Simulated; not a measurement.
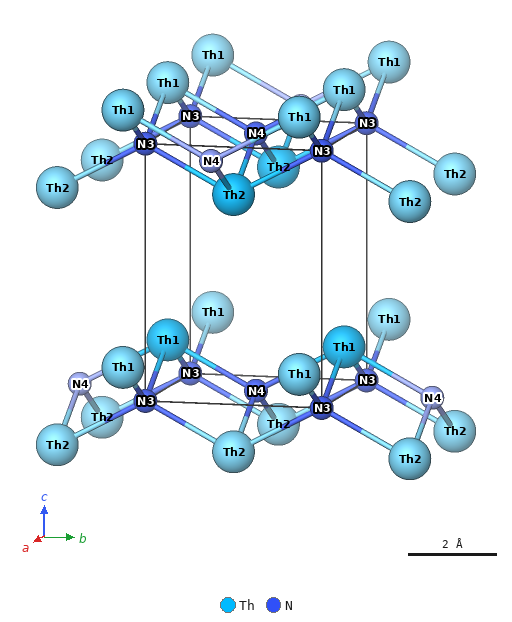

Figure 1. The structure as given in the input (ball-and-stick view of the cell of the calculation, seen slightly off an axis; neighbours outside the cell are drawn fainter; atoms are numbered from 1 in the order of the input). Near neighbours in the crystal (not all of them lie inside the picture): Th has 4 N at 2.35 Å; N has 4 Th at 2.35 Å.

# Single-point calculation, with input and output: ThN

- system: ThN (4 atoms in the cell)
- method: DFT, PBE, plane waves, PAW

The structure was built on a prototype by a generator; it need not be a known phase. The run did not end well. Figures and captions count atoms from 1; the log counts them from 0 in places.

Input file
```yaml
crystal:
  lattice:
    - [4.1615358226, 0.0, 0.0]
    - [0.0, 4.1615358226, 0.0]
    - [0.0, 0.0, 5.9580050125]
  atoms:
    - { symbol: Th, position: [0.5, 0.0, 0.1839852971] }
    - { symbol: Th, position: [0.0, 0.5, 0.8160147029] }
    - { symbol: "N", position: [0.0, 0.0, 0.0] }
    - { symbol: "N", position: [0.5, 0.5, 0.0] }
  symmetry: { detect: false }
basis:
  ecutwfc: "800 eV"
  ecutrho_ratio: 4
kpoints:
  mp_grid: { grid: [8, 8, 6] }
hamiltonian:
  xc: pbe
scf:
  occupations: { method: gaussian, width: 0.05 }
  convergence: { dr2_threshold: 1.0e-06 }
output:
  forces: true
  stress: true
  write_density: true
  write_potential: true
  elf: true
  volumetric_format: npy
```

Machine: 2 threads of Arm Neoverse V1, 24 GiB of memory available, shared host.

Launched with:
```bash
dft run input.yaml --threads 2 --pin off --max-ram 3072MiB --backend cpu --events-out ev --progress --plain --runs-dir out
```

Output
```
Warning: scf.convergence.dr2_threshold = 1e-6 eV is looser than this run's default, which is 1e-7 eV or tighter. The error in the forces grows as the threshold's square root, so leave the key out unless less accurate forces are enough
Warning: output.stress: scf.convergence.dr2_threshold = 1e-6 eV is looser than the 4e-10 eV advised for a printed stress (1e-10 eV for each atom of the cell: 4). What an SCF threshold leaves in a stress goes as its square root, and in the free energy as the threshold itself, and one threshold admits the most on a small cell: of the crystals measured, under no hybrid functional and no lock of the moments, on runs that ended without the residual-converged pass, on stresses that held no estimate of that error, the worst erred by over 100 MPa in a component at 1e-7 eV an atom and by under 5 at 1e-10. Set scf.convergence.dr2_threshold to 4e-10 eV or tighter. The threshold is an SCF's pass mark: one that does not reach it within its budget of iterations ends unconverged, or closes short of it on a stop that the run arms, and scf.convergence.dr2_threshold's page says what that costs each kind of run
Engine: dft, aarch64-unknown-linux-gnu
Pseudopotentials: kind: paw
Pseudopotential: Th, paw, valence charge 12, recommended cutoff 420 eV (normal), Th.paw
Pseudopotential: N, paw, valence charge 5, recommended cutoff 420 eV (normal), N.paw
Functional definition: PBE
  parameter kappa = 0.804
  parameter beta = 0.06672455060314922
  exchange = pbe_x(kappa = kappa, mu = beta*pi^2/3)
  correlation = pbe_c(beta = beta)
Crystal: 4 atoms, lattice volume = 103.183 Å³
Basis set: ecut = 800 eV, 5327 PW (Γ), exchange–correlation on 80×80×120 points (8 copies of the dense FFT grid, shifted against one another)
Bands: 21, of which v1, the nominal top of the filled ones, is band 17 counted from 1 (16 counted from 0)
Symmetry: 1 space group operations
k-points: 196 of 384 (time reversal used)
Non-local potential: Th, projectors of the file, l = 0: 3, l = 1: 2, l = 2: 2, l = 3: 3
Non-local potential: N, projectors of the file, l = 0: 2, l = 1: 2, l = 2: 1
PAW form: soft (Blöchl's): semilocal exchange-correlation on the pseudo side does not see the compensation charge
PAW one-centre angular grid: Th, 590 points (default); XC on 64 Gauss nodes
PAW one-centre angular grid: N, 110 points (default); XC on 64 Gauss nodes
Initial density: superposition of atomic densities (neutral atoms: chi_scale 0, normalization atom), corrected by the library's trained network
Initial wavefunctions: pseudopotential atomic-orbital guess
Functional: x = pbe(κ = 0.804, μ = 0.2195149727645171), c = pbe(β = 0.06672455060314922)
SCF iter   1: F=—  HF=-27240.768079 eV  |F-HF|=—  |Δ(HF+E_count)|=         —  Δρ=5.41e-3  dr2=2.47e-2  ethr=1.77e-3  ⟨swp⟩=6.1  Hψ=21131  notcnv=0
preconditioner: auto → Kerker (q_TF=auto, 2.267 Å⁻¹)  [metal: Δε(μ)=0.028 eV  Ē_g=11.597 eV  σ=0.050 eV  W_gap=0.31  n_scr=20 (ndim 8)  ℏωp=20.0 eV  f_vac=0.000  D(μ)=3.89/eV (n_scr^D=36)]
SCF iter   2: F=—  HF=-27240.770590 eV  |F-HF|=—  |Δ(HF+E_count)|=   2.51e-3  Δρ=2.72e-3  dr2=4.98e-3  ethr=7.26e-5  ⟨swp⟩=2.5  Hψ=7990  notcnv=0  defer=4
SCF iter   3: F=—  HF=-27240.772912 eV  |F-HF|=—  |Δ(HF+E_count)|=   2.32e-3  Δρ=1.29e-3  dr2=1.71e-3  ethr=1.46e-5  ⟨swp⟩=2.6  Hψ=7512  notcnv=0  defer=4
SCF iter   4: F=—  HF=-27240.773769 eV  |F-HF|=—  |Δ(HF+E_count)|=   8.56e-4  Δρ=3.13e-4  dr2=1.88e-4  ethr=5.03e-6  ⟨swp⟩=3.0  Hψ=7529  notcnv=0  defer=4
SCF iter   5: F=—  HF=-27240.773766 eV  |F-HF|=—  |Δ(HF+E_count)|=   2.70e-6  Δρ=6.73e-5  dr2=1.13e-5  ethr=5.54e-7  ⟨swp⟩=2.3  Hψ=5810  notcnv=0  defer=4
SCF iter   6: F=—  HF=-27240.773766 eV  |F-HF|=—  |Δ(HF+E_count)|=   4.15e-8  Δρ=1.96e-5  dr2=1.12e-6  ethr=3.31e-8  ⟨swp⟩=2.4  Hψ=6193  notcnv=0  defer=4
SCF iter   7: F=-27240.773766 eV  HF=-27240.773766 eV  |F-HF|=2.59e-8  |Δ(HF+E_count)|=   7.01e-8  Δρ=5.91e-6  dr2=8.85e-8  ethr=2.94e-9  ⟨swp⟩=15.4  Hψ=37644  notcnv=0
SCF 1 converged in 7 iterations: F = -27240.773766 eV  dr2 = 8.85e-8
  greatest PAW one-centre occupation: 0.979 electrons in one spin orbital (limit 2), on the Th atom at site 1 (counted from 0), in its partial waves of l = 0
```

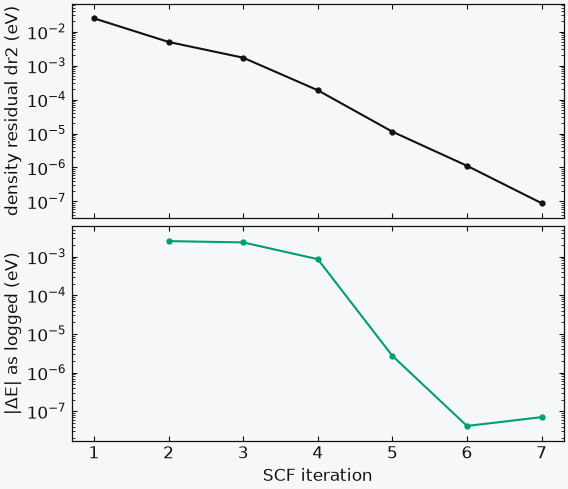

Figure 2. Convergence of the self-consistent field: density residual dr2 and size of the energy change against the SCF iteration. The residual falls at every step. The field converged; the run failed or was cut off later.

```
SCF converged after 7 iterations
Free energy (F): -27240.773766 eV
Harris-Foulkes:  -27240.773766 eV  (|F-HF|=2.59e-8)
Internal energy: -27240.768710 eV  (E = F + TS)
E sigma→0 (E₀):  -27240.771238 eV
Entropy (-TS):   -0.005056 eV (-1.264 meV/atom)
Fermi energy:    10.490768 eV
--- Per-component energies (eV) ---
  E_band       = -110.200488
  E_kinetic    = 712.891152
  E_local      = -2001.550832  (includes V_loc(G=0)·N_el)
  E_nonlocal   = 409.670775
  E_hartree    = 703.357649
  E_xc         = -897.420162
  E_vxc        = -506.890954  (∫ρ·V_xc dr)
  E_paw        = -24351.698938  (= ΣΔE_a)
  E_vpaw       = -131.046264  (= ΣTr[D̂ρ^β])
  E_aug_tail   = 0.000004  (compensation charges beyond the density's cutoff)
  E_ewald      = -1816.018359
  E_smearing   = -0.005056  (= −TS)
  E_closure    = -0.000000  (closes the sum)
  Σ components = -27240.773766   (vs F -27240.773766, Δ=0.00e0)
--- Forces (eV/Å), atoms counted from 1 ---
  atom   1  Th    -0.00000087    -0.00000189    -0.00455657
  atom   2  Th     0.00000066     0.00000222     0.00456993
  atom   3  N      0.00000075    -0.00000116    -0.00000889
  atom   4  N     -0.00000065     0.00000074    -0.00001141
  max |Σ_I F_I| component: 6.94e-6 eV/Å
--- Stress (GPa, compression-positive) ---
       -0.033485      -0.000000      -0.000003
       -0.000000      -0.033477      -0.000003
       -0.000003      -0.000003      -0.008883
  P = ⅓ Tr σ = -0.0253 GPa (-0.253 kbar)
--- Band table (eV; the first three rows and the last of 196) ---
  k-point 0: bands = ["-29.0103", "-28.8624", "-8.3823", "-7.3973", "-7.3973", "-6.6633", "-6.6633", "-6.6471", "-3.7961", "-2.2795", "5.3810", "6.2458", "6.6722", "6.6722", "7.7522", "7.7522", "8.7468", "11.6410", "11.7670", "12.2501", "12.6056"]
  k-point 1: bands = ["-29.0096", "-28.8631", "-8.3713", "-7.3934", "-7.3934", "-6.6738", "-6.6681", "-6.6681", "-3.7957", "-2.2522", "5.3784", "6.2288", "6.6894", "6.6894", "7.7339", "7.7339", "8.8717", "11.7454", "11.7669", "11.9247", "12.5930"]
  k-point 2: bands = ["-29.0082", "-28.8645", "-8.3485", "-7.3854", "-7.3854", "-6.7276", "-6.6777", "-6.6777", "-3.7950", "-2.1980", "5.3720", "6.1955", "6.7258", "6.7258", "7.6950", "7.6950", "9.2055", "11.3204", "11.7666", "12.0084", "12.5692"]
  k-point 195: bands = ["-28.9027", "-28.9026", "-8.9737", "-8.9737", "-7.1318", "-7.1318", "-6.9508", "-6.9508", "-0.9166", "-0.9166", "6.0711", "6.0711", "7.3048", "7.3048", "8.1720", "8.1721", "10.8451", "10.8451", "11.0000", "11.0000", "12.1875"]
```

File rho_z.tsv
```
# z_ang	rho[e/angstrom^3]
# format = dft-planar-average/11
# lattice	4.161535823	0.000000000	0.000000000
# lattice	0.000000000	4.161535823	0.000000000
# lattice	0.000000000	0.000000000	5.958005013
# sites	4
# site	90	2.080767911	0.000000000	1.096185322
# site	90	0.000000000	2.080767911	4.861819690
# site	7	0.000000000	0.000000000	0.000000000
# site	7	2.080767911	2.080767911	0.000000000
0.000000	7.650656e-1
0.099300	7.588953e-1
0.198600	7.391088e-1
0.297900	7.041855e-1
0.397200	6.564761e-1
0.496500	6.027802e-1
0.595801	5.503950e-1
0.695101	5.035194e-1
0.794401	4.637322e-1
0.893701	4.317192e-1
0.993001	4.070231e-1
1.092301	3.879279e-1
1.191601	3.725548e-1
1.290901	3.593899e-1
1.390201	3.467370e-1
1.489501	3.319120e-1
1.588801	3.114771e-1
1.688101	2.828899e-1
1.787402	2.463822e-1
1.886702	2.054154e-1
1.986002	1.651656e-1
2.085302	1.301725e-1
2.184602	1.027566e-1
2.283902	8.294811e-2
2.383202	6.944900e-2
2.482502	6.062850e-2
2.581802	5.504944e-2
2.681102	5.163933e-2
2.780402	4.966395e-2
2.879702	4.865174e-2
2.979003	4.834268e-2
3.078303	4.865173e-2
3.177603	4.966395e-2
3.276903	5.163932e-2
3.376203	5.504944e-2
3.475503	6.062849e-2
3.574803	6.944899e-2
3.674103	8.294812e-2
3.773403	1.027566e-1
3.872703	1.301726e-1
3.972003	1.651656e-1
4.071303	2.054154e-1
4.170604	2.463823e-1
4.269904	2.828900e-1
4.369204	3.114771e-1
4.468504	3.319120e-1
4.567804	3.467370e-1
4.667104	3.593899e-1
4.766404	3.725547e-1
4.865704	3.879278e-1
4.965004	4.070230e-1
5.064304	4.317190e-1
5.163604	4.637320e-1
5.262904	5.035193e-1
5.362205	5.503949e-1
5.461505	6.027802e-1
5.560805	6.564761e-1
5.660105	7.041855e-1
5.759405	7.391089e-1
5.858705	7.588953e-1
```

File v_z.tsv
```
# z_ang	v_es[eV]	v_tot[eV]
# format = dft-planar-average/11
# xc	pbe
# density_cutoff_ev	3200
# datasets	Th=:simpson_from_first_knot:soft	N=:simpson_from_first_knot:soft
# lattice	4.161535823	0.000000000	0.000000000
# lattice	0.000000000	4.161535823	0.000000000
# lattice	0.000000000	0.000000000	5.958005013
# sites	4
# site	90	2.080767911	0.000000000	1.096185322
# site	90	0.000000000	2.080767911	4.861819690
# site	7	0.000000000	0.000000000	0.000000000
# site	7	2.080767911	2.080767911	0.000000000
0.000000	-7.618795e-1	-1.375878e1
0.099300	-6.801349e-1	-1.366484e1
0.198600	-4.777821e-1	-1.341732e1
0.297900	-2.460604e-1	-1.309706e1
0.397200	-8.172726e-2	-1.280806e1
0.496500	-6.436379e-2	-1.264569e1
0.595801	-2.602275e-1	-1.269017e1
0.695101	-7.169263e-1	-1.300447e1
0.794401	-1.395596e0	-1.355020e1
0.893701	-2.076374e0	-1.408422e1
0.993001	-2.536724e0	-1.435242e1
1.092301	-2.721892e0	-1.427306e1
1.191601	-2.601961e0	-1.380587e1
1.290901	-2.153471e0	-1.293569e1
1.390201	-1.370251e0	-1.167715e1
1.489501	-2.677455e-1	-1.007274e1
1.588801	1.110168e0	-8.196090e0
1.688101	2.684590e0	-6.154189e0
1.787402	4.343889e0	-4.071698e0
1.886702	5.956718e0	-2.073614e0
1.986002	7.403067e0	-2.660982e-1
2.085302	8.613494e0	1.286817e0
2.184602	9.593234e0	2.578894e0
2.283902	1.038633e1	3.635481e0
2.383202	1.102977e1	4.484759e0
2.482502	1.154832e1	5.153163e0
2.581802	1.195812e1	5.662270e0
2.681102	1.226932e1	6.026503e0
2.780402	1.248818e1	6.257121e0
2.879702	1.261826e1	6.376613e0
2.979003	1.266144e1	6.412602e0
3.078303	1.261826e1	6.376613e0
3.177603	1.248818e1	6.257121e0
3.276903	1.226932e1	6.026502e0
3.376203	1.195812e1	5.662269e0
3.475503	1.154832e1	5.153162e0
3.574803	1.102977e1	4.484758e0
3.674103	1.038633e1	3.635479e0
3.773403	9.593231e0	2.578891e0
3.872703	8.613491e0	1.286814e0
3.972003	7.403063e0	-2.661015e-1
4.071303	5.956714e0	-2.073618e0
4.170604	4.343884e0	-4.071703e0
4.269904	2.684585e0	-6.154194e0
4.369204	1.110162e0	-8.196097e0
4.468504	-2.677521e-1	-1.007274e1
4.567804	-1.370259e0	-1.167716e1
4.667104	-2.153479e0	-1.293570e1
4.766404	-2.601969e0	-1.380588e1
4.865704	-2.721901e0	-1.427307e1
4.965004	-2.536733e0	-1.435243e1
5.064304	-2.076383e0	-1.408423e1
5.163604	-1.395604e0	-1.355021e1
5.262904	-7.169337e-1	-1.300448e1
5.362205	-2.602341e-1	-1.269017e1
5.461505	-6.436936e-2	-1.264570e1
5.560805	-8.173173e-2	-1.280806e1
5.660105	-2.460638e-1	-1.309706e1
5.759405	-4.777843e-1	-1.341732e1
5.858705	-6.801360e-1	-1.366484e1
```

Outcome

```json
{"quantity": "outcome", "value": "stopped at the time limit"}
{"quantity": "space group (tolerance 0.01 Å)", "value": "P4/nmm (129)"}
{"quantity": "electrons treated", "value": "34"}
{"quantity": "free energy", "value": "−27240.7738 eV"}
{"quantity": "Fermi energy", "value": "10.491 eV"}
{"quantity": "pressure", "value": "−0.03 GPa"}
{"quantity": "largest force (length of the vector)", "value": "0.005 eV/Å"}
{"quantity": "wall time", "value": "69 s (CPU time 2.3 min)"}
{"quantity": "peak memory", "value": "1.1 GiB"}
```

Diagnosis

Settings chosen away from the usual ones: basis.ecutwfc = "800 eV", scf.convergence.dr2_threshold = 1e-06, crystal.symmetry = {"detect": false}. The run was cut off by its time limit, so the output is incomplete. Warnings of the run: the SCF threshold is loose for the printed forces; the SCF threshold is looser than advised for the printed stress.
